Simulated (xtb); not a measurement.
# C2H7NSSi (SMILES CC(=S)[SiH2]N) at GFN1-xTB

Aim: the energy change on altering one bond length of C2H7NSSi at GFN1-xTB, from 2 runs. 

The results are computed with xtb 6.7.1.

19 further runs of the same task are left out: 19 set aside as unsound or not needed.

## Step 1: The molecule

The species is C2H7NSSi (12 atoms), meant as a singlet with charge 0. As SMILES, `CC(=S)[SiH2]N`. Geometry: relaxed at GFN2-xTB. This is one conformer, not always the lowest.

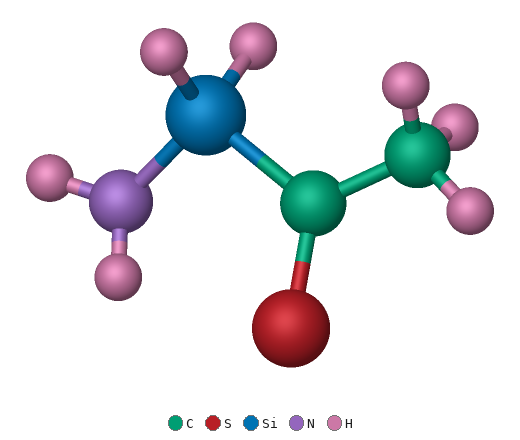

Viewed from a chosen angle; carbon teal, sulfur red, silicon blue, nitrogen purple, hydrogen pink.

## Step 2: Energy and forces at GFN1-xTB

.CHRG reads:

```
0
```

.UHF reads:

```
0
```

geom.xyz reads:

```xyz
12
C2H7NSSi
C     -0.775540    -0.786100     1.639620
C     -0.157240     0.239540     0.763260
S      0.031530     1.769610     1.287090
Si     0.443960    -0.287810    -0.963840
N      0.521350     1.172300    -1.848540
H     -1.000210    -0.394120     2.630680
H     -0.111300    -1.646710     1.727380
H     -1.697520    -1.140980     1.176070
H     -0.561420    -1.158250    -1.573740
H      1.702260    -1.018070    -0.747760
H      0.644380     2.034530    -1.338030
H      0.959750     1.216070    -2.752190
```

Command:

```sh
$ xtb geom.xyz --grad --json --gfn1 | tee xtb.out
```

Output:

```text
* xtb version 6.7.1
[...]
[WARNING] Please study the warnings concerning your input carefully
-1- prog_main_parseArguments: The use of '--gfn1' is discouraged, please use '--gfn 1' next time
########################################################################
[...]
          :  # basis functions                  46          :
[...]
          :  # electrons                        30          :
[...]
          :  Hamiltonian                  GFN1-xTB          :
[...]
          :  net charge                          0          :
          :  unpaired electrons                  0          :
[...]
   *** convergence criteria satisfied after 10 iterations ***
[...]
         ::                     SUMMARY                     ::
         :::::::::::::::::::::::::::::::::::::::::::::::::::::
         :: total energy             -16.757534711957 Eh    ::
         :: gradient norm              0.029004431949 Eh/a0 ::
         :: HOMO-LUMO gap              1.780163076513 eV    ::
         ::.................................................::
         :: SCC energy               -16.929589488057 Eh    ::
         :: -> electrostatic           0.022396257367 Eh    ::
         :: repulsion energy           0.176975403146 Eh    ::
         :: dispersion energy         -0.004920627046 Eh    ::
         :: halogen bond corr.         0.000000000000 Eh    ::
         :: add. restraining           0.000000000000 Eh    ::
         :: total charge              -0.000000000000 e     ::
         :::::::::::::::::::::::::::::::::::::::::::::::::::::
[...]
        15        2.0000           -0.3714806             -10.1085 (HOMO)
        16                         -0.3060608              -8.3283 (LUMO)
[...]
     #   Z sym  total        # sym  WBO       # sym  WBO       # sym  WBO
 ---------------------------------------------------------------------------
     1   6 C    3.997 --     2 C    1.036     6 H    0.980     7 H    0.958
                             8 H    0.956
     2   6 C    3.879 --     3 S    1.791     1 C    1.036     4 Si   0.981
     3  16 S    2.135 --     2 C    1.791     4 Si   0.177
     4  14 Si   4.517 --     5 N    1.376     2 C    0.981     9 H    0.933
                            10 H    0.926     3 S    0.177
     5   7 N    3.230 --     4 Si   1.376    12 H    0.911    11 H    0.894
     6   1 H    1.018 --     1 C    0.980
     7   1 H    1.006 --     1 C    0.958
     8   1 H    1.008 --     1 C    0.956
     9   1 H    0.991 --     4 Si   0.933
    10   1 H    0.992 --     4 Si   0.926
    11   1 H    0.976 --     5 N    0.894
[...]
          | TOTAL ENERGY              -16.757534711957 Eh   |
          | GRADIENT NORM               0.029004431949 Eh/α |
          | HOMO-LUMO GAP               1.780163076513 eV   |
           -------------------------------------------------
[...]
```

Standard error:

```text
normal termination of xtb
```

Run time: 0.034 s. Hardware: 1 thread of Intel Xeon 6975P-C (Granite Rapids), shared host.

## Step 3: The distorted shape at the same level

struc.xyz reads:

```xyz
12
start
C     -0.87519200    -0.65698700     1.62645400
C     -0.25689200     0.36865300     0.75009400
S     -0.06812200     1.89872300     1.27392400
Si     0.34430800    -0.15869700    -0.97700600
N      0.42169800     1.30141300    -1.86170600
H     -1.09986200    -0.26500700     2.61751400
H     -0.11130000    -1.64671000     1.72738000
H     -1.79717200    -1.01186700     1.16290400
H     -0.66107200    -1.02913700    -1.58690600
H      1.60260800    -0.88895700    -0.76092600
H      0.54472800     2.16364300    -1.35119600
H      0.86009800     1.34518300    -2.76535600
```

Command:

```sh
$ xtb struc.xyz --gfn 1 --json --grad -P 1 > struc.out
```

Output:

```text
* xtb version 6.7.1
[...]
          :  # basis functions                  46          :
[...]
          :  # electrons                        30          :
[...]
          :  Hamiltonian                  GFN1-xTB          :
[...]
          :  net charge                          0          :
          :  unpaired electrons                  0          :
[...]
   *** convergence criteria satisfied after 10 iterations ***
[...]
         ::                     SUMMARY                     ::
         :::::::::::::::::::::::::::::::::::::::::::::::::::::
         :: total energy             -16.746494692995 Eh    ::
         :: gradient norm              0.089583710836 Eh/a0 ::
         :: HOMO-LUMO gap              1.770161162702 eV    ::
         ::.................................................::
         :: SCC energy               -16.906551348325 Eh    ::
         :: -> electrostatic           0.022302605294 Eh    ::
         :: repulsion energy           0.164973908114 Eh    ::
         :: dispersion energy         -0.004917252785 Eh    ::
         :: halogen bond corr.         0.000000000000 Eh    ::
         :: add. restraining           0.000000000000 Eh    ::
         :: total charge              -0.000000000000 e     ::
         :::::::::::::::::::::::::::::::::::::::::::::::::::::
[...]
        15        2.0000           -0.3721208             -10.1259 (HOMO)
        16                         -0.3070686              -8.3558 (LUMO)
[...]
     #   Z sym  total        # sym  WBO       # sym  WBO       # sym  WBO
 ---------------------------------------------------------------------------
     1   6 C    3.997 --     2 C    1.041     6 H    0.982     8 H    0.960
                             7 H    0.946
     2   6 C    3.878 --     3 S    1.788     1 C    1.041     4 Si   0.981
     3  16 S    2.136 --     2 C    1.788     4 Si   0.175
     4  14 Si   4.519 --     5 N    1.375     2 C    0.981     9 H    0.933
                            10 H    0.926     3 S    0.175
     5   7 N    3.230 --     4 Si   1.375    12 H    0.911    11 H    0.894
     6   1 H    1.020 --     1 C    0.982
     7   1 H    1.003 --     1 C    0.946
     8   1 H    1.010 --     1 C    0.960
     9   1 H    0.991 --     4 Si   0.933
    10   1 H    0.992 --     4 Si   0.926
    11   1 H    0.975 --     5 N    0.894
[...]
          | TOTAL ENERGY              -16.746494692995 Eh   |
          | GRADIENT NORM               0.089583710836 Eh/α |
          | HOMO-LUMO GAP               1.770161162702 eV   |
           -------------------------------------------------
[...]
```

Standard error:

```text
normal termination of xtb
```

Run time: 0.029 s. Hardware: 1 thread of Intel Xeon 6975P-C (Granite Rapids), shared host.

## Step 4: Outcome

At GFN1-xTB:

```
                                                         quantity          value
                                        first shape: total energy   -16.75753 Eh
                                       first shape: dipole moment         1.52 D
                                         first shape: HOMO energy      -10.11 eV
                                         first shape: LUMO energy       -8.33 eV
                                       first shape: HOMO–LUMO gap        1.78 eV
                                   first shape: dispersion energy  -12.92 kJ/mol
                            first shape: largest force on an atom     0.750 eV/Å
                                    distorted shape: total energy   -16.74649 Eh
                                   distorted shape: dipole moment         1.47 D
                                     distorted shape: HOMO energy      -10.13 eV
                                     distorted shape: LUMO energy       -8.36 eV
                                   distorted shape: HOMO–LUMO gap        1.77 eV
                               distorted shape: dispersion energy  -12.91 kJ/mol
                        distorted shape: largest force on an atom     3.225 eV/Å
energy change with the C1–H7 bond stretched from 1.091 to 1.254 Å       0.300 eV
```

What this shows: With the C1–H7 bond stretched from 1.091 to 1.254 Å the energy rises by 0.30 eV (6.9 kcal/mol). The first shape isn't relaxed at this level, so the change isn't measured from a minimum. The largest force (first shape) is 0.75 eV/Å: the shape isn't a stationary point for this species at this level. Mulliken charges (first shape) run from -0.48 on N5 to +0.27 on Si4.
